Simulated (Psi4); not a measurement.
Single-point calculation of C2HF2Ge

System: C2HF2Ge, multiplicity 2, SMILES C#[C][Ge]([F])[F].
Method: r2SCAN/cc-pVTZ, UKS (Psi4 1.11).

The geometry comes from this level: PBE0-D4/def2-TZVP.

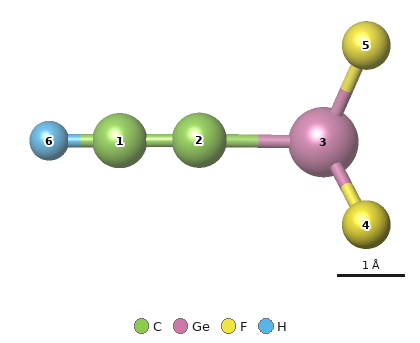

Fig. 1: The structure (ball-and-stick view, seen on its broad side; atoms are numbered from 1 in the order of the input). Sticks mark near contacts. Bond lengths as drawn: C–C 1.21 Å, C–Ge 1.89 Å, C–H 1.07 Å and F–Ge 1.73 Å.

Input file (input.in)
```
memory 1600 MB

molecule m {
  0 2
  C     -0.190100     0.518400     1.692900
  C     -0.131400     0.204200     0.530300
  Ge    -0.289600    -0.139700    -1.323100
  F     -0.276600    -1.850600    -1.565100
  F      1.142900     0.424100    -2.108200
  H     -0.213200     0.779700     2.727000
  symmetry c1
}

set {
  basis     cc-pVTZ
  reference uks
  scf_type  df
  guess     core
}

result, w = energy("r2scan", return_wfn=True)
print_variables()
```

Launched with:
```bash
psi4 -n 1 input.in input.out
```

Output
```
Psi4 1.11 release

   => Loading Basis Set <=

    Name: CC-PVTZ
    Role: ORBITAL
    Keyword: BASIS

         ---------------------------------------------------------
                                   SCF
                              UKS Reference
                        1 Threads,   1525 MiB Core
         ---------------------------------------------------------

  ==> Geometry <==

    Molecular point group: c1
    Full point group: C1

    Geometry (in Angstrom), charge = 0, multiplicity = 2:

       Center              X                  Y                   Z               Mass
    ------------   -----------------  -----------------  -----------------  -----------------
         C           -0.124209392709     0.722678577189     2.701951592681    12.000000000000
         C           -0.065509392709     0.408478577189     1.539351592681    12.000000000000
         GE          -0.223709392709     0.064578577189    -0.314048407319    73.921177761000
         F           -0.210709392709    -1.646321422811    -0.556048407319    18.998403162730
         F            1.208790607291     0.628378577189    -1.099148407319    18.998403162730
         H           -0.147309392709     0.983978577189     3.736051592681     1.007825032230

  Running in c1 symmetry.

  Rotational constants: A =      0.19486  B =      0.08590  C =      0.06692 [cm^-1]
  Rotational constants: A =   5841.62334  B =   2575.28788  C =   2006.14009 [MHz]
  Nuclear repulsion =  338.439495053189944

  Charge       = 0
  Multiplicity = 2
  Electrons    = 63
  Nalpha       = 32
  Nbeta        = 31

  ==> Algorithm <==

  SCF Algorithm Type is DF.
  DIIS enabled.
  MOM disabled.
  Fractional occupation disabled.
  Guess Type is CORE.
  Energy threshold   = 1.00e-06
  Density threshold  = 1.00e-06
  Integral threshold = 1.00e-12

  ==> Primary Basis <==

  Basis Set: CC-PVTZ
    Blend: CC-PVTZ
    Number of shells: 61
    Number of basis functions: 177
    Number of Cartesian functions: 204
    Spherical Harmonics?: true
    Max angular momentum: 3

  ==> DFT Potential <==

   => LibXC <=

    Version 7.1.2

   => Composite Functional: R2SCAN <=

    r2SCAN Meta-GGA XC Functional  (0.1021/acs.jpclett.0c02405)

    Deriv               =              1
    GGA                 =           TRUE
    Meta                =           TRUE

    Exchange Hybrid     =          FALSE
    MP2 Hybrid          =          FALSE

   => Exchange Functionals <=

    1.0000   XC_MGGA_X_R2SCAN

   => Correlation Functionals <=

    1.0000   XC_MGGA_C_R2SCAN

   => LibXC Density Thresholds  <==

    XC_MGGA_C_R2SCAN:  1.00E-15
    XC_MGGA_X_R2SCAN:  1.00E-11

   => Molecular Quadrature <=

    Radial Scheme          =       TREUTLER
    Pruning Scheme         =           NONE
    Nuclear Scheme         =       TREUTLER

    Blocking Scheme        =         OCTREE
    BS radius alpha        =              1
    Pruning alpha          =              1
    Radial Points          =             75
    Spherical Points       =            302
    Total Points           =         130456
    Total Blocks           =           1048
    Max Points             =            256
    Max Functions          =            168
    Weights Tolerance      =       1.00E-15

   => Loading Basis Set <=

    Name: (CC-PVTZ AUX)
    Role: JKFIT
    Keyword: DF_BASIS_SCF

  ==> Integral Setup <==

  DFHelper Memory: AOs need 0.129 GiB; user supplied 0.129 GiB.
  SCF_SUBTYPE=INCORE selected. In-core MEM_DF algorithm will be used.
  Using in-core AOs.

  ==> MemDFJK: Density-Fitted J/K Matrices <==

    J tasked:                   Yes
    K tasked:                    No
    wK tasked:                   No
    Memory [MiB]:               132
    Algorithm:                 Core
    Schwarz Cutoff:           1E-12
    Mask sparsity (%):       6.7541
    Fitting Condition:        1E-10

   => Auxiliary Basis Set <=

  Basis Set: (CC-PVTZ AUX)
    Blend: CC-PVTZ-JKFIT
    Number of shells: 161
    Number of basis functions: 553
    Number of Cartesian functions: 688
    Spherical Harmonics?: true
    Max angular momentum: 4

  Cached 50.0% of DFT collocation blocks in 0.598 [GiB].

  Minimum eigenvalue in the overlap matrix is 9.9139050541E-05.
  Reciprocal condition number of the overlap matrix is 1.8935209366E-05.
    Using symmetric orthogonalization.

  ==> Pre-Iterations <==

  SCF Guess: Core (One-Electron) Hamiltonian.

   -------------------------------------------------------
    Irrep   Nso     Nmo     Nalpha   Nbeta   Ndocc  Nsocc
   -------------------------------------------------------
     A        177     177      32      31      31       1
   -------------------------------------------------------
    Total     177     177      32      31      31       1
   -------------------------------------------------------

  ==> Iterations <==

                           Total Energy        Delta E     RMS |[F,P]|

   @DF-UKS iter   1: -2267.71925010672976   -2.26772e+03   5.09490e-02 ADIIS/DIIS
   @DF-UKS iter   2: -1866.62610513639015    4.01093e+02   1.00533e-01 ADIIS
   @DF-UKS iter   3: -2272.79436842168298   -4.06168e+02   4.75170e-02 ADIIS/DIIS
   @DF-UKS iter   4: -2319.14447512078414   -4.63501e+01   3.69759e-02 ADIIS/DIIS
   @DF-UKS iter   5: -2323.97133704713315   -4.82686e+00   3.10312e-02 ADIIS/DIIS
   @DF-UKS iter   6: -2352.89632542549452   -2.89250e+01   6.98164e-03 ADIIS/DIIS
   @DF-UKS iter   7: -2348.87942401981991    4.01690e+00   1.39913e-02 ADIIS/DIIS
   @DF-UKS iter   8: -2352.97200492984666   -4.09258e+00   6.74670e-03 ADIIS/DIIS
   @DF-UKS iter   9: -2353.35929935958438   -3.87294e-01   3.21760e-03 ADIIS/DIIS
   @DF-UKS iter  10: -2353.36623762522458   -6.93827e-03   3.31560e-03 ADIIS/DIIS
   @DF-UKS iter  11: -2353.47817348287344   -1.11936e-01   7.56371e-04 ADIIS/DIIS
   @DF-UKS iter  12: -2353.47870395232349   -5.30469e-04   5.77338e-04 ADIIS/DIIS
   @DF-UKS iter  13: -2353.48116986431523   -2.46591e-03   4.11233e-04 ADIIS/DIIS
   @DF-UKS iter  14: -2353.48331464818784   -2.14478e-03   1.45186e-04 ADIIS/DIIS
   @DF-UKS iter  15: -2353.48368439783007   -3.69750e-04   1.60855e-05 DIIS
   @DF-UKS iter  16: -2353.48368956444028   -5.16661e-06   3.74162e-06 DIIS
   @DF-UKS iter  17: -2353.48368997883017   -4.14390e-07   1.52607e-06 DIIS
   @DF-UKS iter  18: -2353.48369004352298   -6.46928e-08   4.05372e-07 DIIS
  Energy and wave function converged.

  ==> Post-Iterations <==

   Electrons on quadrature grid:
      Nalpha   =   32.0000373577 ; deviation = 3.736e-05
      Nbeta    =   31.0000360639 ; deviation = 3.606e-05
      Ntotal   =   63.0000734215 ; deviation = 7.342e-05

   @Spin Contamination Metric:   3.295578633E-03
   @S^2 Expected:                7.500000000E-01
   @S^2 Observed:                7.532955786E-01
   @S   Expected:                5.000000000E-01
   @S   Observed:                5.000000000E-01

    Orbital Energies [Eh]
    ---------------------

    Alpha Occupied:

       1A   -398.223203     2A    -49.660522     3A    -44.151506
       4A    -44.150333     5A    -44.150004     6A    -24.483666
       7A    -24.483636     8A    -10.079216     9A    -10.068994
      10A     -6.230246    11A     -4.382209    12A     -4.380874
      13A     -4.378955    14A     -1.218739    15A     -1.208059
      16A     -1.194751    17A     -1.192914    18A     -1.192440
      19A     -1.127784    20A     -1.102571    21A     -0.750037
      22A     -0.577970    23A     -0.522890    24A     -0.441671
      25A     -0.438215    26A     -0.403962    27A     -0.377946
      28A     -0.375988    29A     -0.368315    30A     -0.307377
      31A     -0.301239    32A     -0.247089

    Alpha Virtual:

      33A     -0.063646    34A     -0.054362    35A      0.045573
      36A      0.047642    37A      0.056188    38A      0.088394
      39A      0.108313    40A      0.169897    41A      0.210947
      42A      0.221483    43A      0.245272    44A      0.275953
      45A      0.292087    46A      0.299811    47A      0.349968
      48A      0.376462    49A      0.402480    50A      0.430167
      51A      0.453825    52A      0.465059    53A      0.481263
      54A      0.501202    55A      0.579758    56A      0.592538
      57A      0.641526    58A      0.730901    59A      0.744363
      60A      0.749907    61A      0.792514    62A      0.807505
      63A      0.823192    64A      0.836734    65A      0.870479
      66A      0.875576    67A      0.896909    68A      0.933105
      69A      0.935516    70A      0.984665    71A      0.995851
      72A      1.069290    73A      1.098645    74A      1.104168
      75A      1.136824    76A      1.142463    77A      1.177485
      78A      1.188809    79A      1.223768    80A      1.263512
      81A      1.308081    82A      1.326040    83A      1.376819
      84A      1.381539    85A      1.443287    86A      1.448149
      87A      1.509470    88A      1.542507    89A      1.672635
      90A      1.698313    91A      1.912523    92A      1.926273
      93A      1.976547    94A      2.013115    95A      2.028285
      96A      2.041159    97A      2.096096    98A      2.121758
      99A      2.143561   100A      2.318219   101A      2.351542
     102A      2.359582   103A      2.402211   104A      2.412132
     105A      2.465300   106A      2.492585   107A      2.511332
     108A      2.556077   109A      2.563624   110A      2.570872
     111A      2.616882   112A      2.786536   113A      2.851261
     114A      2.864017   115A      2.917273   116A      2.949986
     117A      2.959353   118A      2.980008   119A      3.002659
     120A      3.017934   121A      3.060445   122A      3.093381
     123A      3.112887   124A      3.139575   125A      3.140203
     126A      3.365651   127A      3.373772   128A      3.440548
     129A      3.457845   130A      3.592350   131A      3.759330
     132A      4.027177   133A      4.031872   134A      4.120220
     135A      4.125167   136A      4.507167   137A      4.573419
     138A      4.634403   139A      4.673823   140A      4.677319
     141A      4.712458   142A      4.821100   143A      4.850239
     144A      5.007025   145A      5.053231   146A      5.526715
     147A      5.816275   148A      5.825922   149A      6.119367
     150A      6.947577   151A      6.954427   152A      6.962051
     153A      6.966386   154A      6.967215   155A      6.970222
     156A      6.971558   157A      6.984499   158A      6.998391
     159A      7.001981   160A      7.002059   161A      7.019034
     162A      7.038340   163A      7.044970   164A      7.806088
     165A      8.331407   166A      8.342690   167A      8.363536
     168A      8.392141   169A      8.570066   170A      8.572790
     171A      8.609131   172A      8.622803   173A      8.735014
     174A      8.766061   175A     11.176484   176A     11.242462
     177A     15.878426

    Beta Occupied:

       1A   -398.221810     2A    -49.660575     3A    -44.150310
       4A    -44.149992     5A    -44.149551     6A    -24.479922
       7A    -24.479893     8A    -10.077889     9A    -10.066481
      10A     -6.228870    11A     -4.379932    12A     -4.379172
      13A     -4.377854    14A     -1.215609    15A     -1.204212
      16A     -1.189742    17A     -1.189514    18A     -1.189280
      19A     -1.120842    20A     -1.096051    21A     -0.745870
      22A     -0.566630    23A     -0.515550    24A     -0.432156
      25A     -0.428725    26A     -0.392442    27A     -0.371155
      28A     -0.371125    29A     -0.365510    30A     -0.299956
      31A     -0.298837

    Beta Virtual:

      32A     -0.168381    33A     -0.054210    34A     -0.042286
      35A      0.060633    36A      0.068651    37A      0.070912
      38A      0.094669    39A      0.117540    40A      0.183417
      41A      0.217477    42A      0.233348    43A      0.249220
      44A      0.291315    45A      0.297644    46A      0.309691
      47A      0.356052    48A      0.388858    49A      0.410607
      50A      0.435991    51A      0.458987    52A      0.470646
      53A      0.482227    54A      0.510236    55A      0.584721
      56A      0.596897    57A      0.646087    58A      0.739016
      59A      0.752643    60A      0.757061    61A      0.793265
      62A      0.814602    63A      0.829597    64A      0.848344
      65A      0.875250    66A      0.878179    67A      0.903568
      68A      0.940029    69A      0.945821    70A      0.992538
      71A      1.002983    72A      1.073415    73A      1.113329
      74A      1.120539    75A      1.141780    76A      1.162671
      77A      1.192388    78A      1.195441    79A      1.241322
      80A      1.276027    81A      1.316893    82A      1.331071
      83A      1.381664    84A      1.392082    85A      1.450539
      86A      1.459598    87A      1.521092    88A      1.548125
      89A      1.677584    90A      1.709080    91A      1.916721
      92A      1.933176    93A      1.981459    94A      2.018338
      95A      2.034595    96A      2.045740    97A      2.101429
      98A      2.130326    99A      2.149938   100A      2.324894
     101A      2.362656   102A      2.369334   103A      2.413440
     104A      2.421754   105A      2.472253   106A      2.499929
     107A      2.518181   108A      2.560889   109A      2.569057
     110A      2.579610   111A      2.625567   112A      2.792670
     113A      2.858207   114A      2.868139   115A      2.924184
     116A      2.955762   117A      2.964739   118A      2.986968
     119A      3.010134   120A      3.026169   121A      3.068516
     122A      3.098985   123A      3.121376   124A      3.150250
     125A      3.151751   126A      3.371585   127A      3.380473
     128A      3.456056   129A      3.472742   130A      3.600415
     131A      3.765886   132A      4.028159   133A      4.032489
     134A      4.124081   135A      4.129254   136A      4.514693
     137A      4.580573   138A      4.647902   139A      4.678895
     140A      4.683212   141A      4.722839   142A      4.825819
     143A      4.856915   144A      5.020918   145A      5.064199
     146A      5.532001   147A      5.821430   148A      5.829761
     149A      6.122396   150A      6.957829   151A      6.961201
     152A      6.971317   153A      6.974391   154A      6.975640
     155A      6.976918   156A      6.977010   157A      6.996595
     158A      7.006017   159A      7.015142   160A      7.018248
     161A      7.033496   162A      7.047516   163A      7.055841
     164A      7.806304   165A      8.340904   166A      8.349450
     167A      8.372289   168A      8.402076   169A      8.584430
     170A      8.587305   171A      8.623124   172A      8.633487
     173A      8.751972   174A      8.782581   175A     11.183544
     176A     11.250010   177A     15.882430

    Final Occupation by Irrep:
              A
    DOCC [    31 ]
    SOCC [     1 ]
    NA   [    32 ]
    NB   [    31 ]

  @DF-UKS Final Energy: -2353.48369004352298

   => Energetics <=

    Nuclear Repulsion Energy =            338.4394950531899440
    One-Electron Energy =               -3950.2903615089762752
    Two-Electron Energy =                1369.4585054559661330
    DFT Exchange-Correlation Energy =    -111.0913290437027285
    Empirical Dispersion Energy =           0.0000000000000000
    VV10 Nonlocal Energy =                  0.0000000000000000
    Total Energy =                      -2353.4836900435229836

  UHF NO Occupations:
  HONO-2 :   30  A 1.9998292
  HONO-1 :   31  A 1.9990930
  HONO-0 :   32  A 1.0000000
  LUNO+0 :   33  A 0.0009070
  LUNO+1 :   34  A 0.0001708
  LUNO+2 :   35  A 0.0001681
  LUNO+3 :   36  A 0.0001290

Computation Completed

Properties will be evaluated at   0.000000,   0.000000,   0.000000 [a0]

Properties computed using the SCF density matrix

 Multipole Moments:

 ------------------------------------------------------------------------------------
     Multipole            Electronic (a.u.)      Nuclear  (a.u.)        Total (a.u.)
 ------------------------------------------------------------------------------------

 L = 1.  Multiply by 2.5417464519 to convert [e a0] to [Debye]
 Dipole X            :         -1.6261418            1.0174442           -0.6086977
 Dipole Y            :         -0.7069637            1.2773611            0.5703974
 Dipole Z            :         -7.2082820            8.0078096            0.7995276
 Magnitude           :                                                    1.1554698

 ------------------------------------------------------------------------------------

	total time  =         58 seconds =       0.97 minutes

  Variable Map:
  ----------------------------------------------------------------------------
  "CURRENT ENERGY"              =>   -2353.483690043523
  "CURRENT REFERENCE ENERGY"    =>   -2353.483690043523
  "DD SOLVATION ENERGY"         =>       0.000000000000
  "DFT FUNCTIONAL TOTAL ENERGY" =>   -2353.483690043523
  "DFT TOTAL ENERGY"            =>   -2353.483690043523
  "DFT VV10 ENERGY"             =>       0.000000000000
  "DFT XC ENERGY"               =>    -111.091329043703
  "GRID ELECTRONS ALPHA"        =>      32.000037357664
  "GRID ELECTRONS BETA"         =>      31.000036063874
  "GRID ELECTRONS TOTAL"        =>      63.000073421538
  "NUCLEAR REPULSION ENERGY"    =>     338.439495053190
  "ONE-ELECTRON ENERGY"         =>   -3950.290361508976
  "PCM POLARIZATION ENERGY"     =>       0.000000000000
  "PE ENERGY"                   =>       0.000000000000
  "SCF ITERATION ENERGY"        =>   -2353.483690043523
  "SCF ITERATIONS"              =>      18.000000000000
  "SCF TOTAL ENERGY"            =>   -2353.483690043523
  "TWO-ELECTRON ENERGY"         =>    1369.458505455966
  "XC GRID RADIAL POINTS"       =>      75.000000000000
  "XC GRID SPHERICAL POINTS"    =>     302.000000000000
  "XC GRID TOTAL POINTS"        =>  130456.000000000000

  Array Variable Map:
  ----------------------------------------------------------------------------
  "CURRENT DIPOLE"              =>      -0.608697652111 ... 0.799527560653 1 by 3
  "SCF DIPOLE"                  =>      -0.608697652111 ... 0.799527560653 1 by 3
  "SCF TOTAL ENERGIES"          =>   -2267.719250106730 ... -2353.483690043523 1 by 18

    Psi4 run time: 0:00:58.23
```

Summary

- outcome: converged
- total energy: −2353.483690 hartree
- basis functions: 177
- ⟨S²⟩: 0.753
- dipole moment: 2.94 D
- hardware: 1 thread of AMD EPYC (Zen 3), 16 GiB of memory available, shared host
- wall time: 59 s
- peak memory: 0.96 GiB
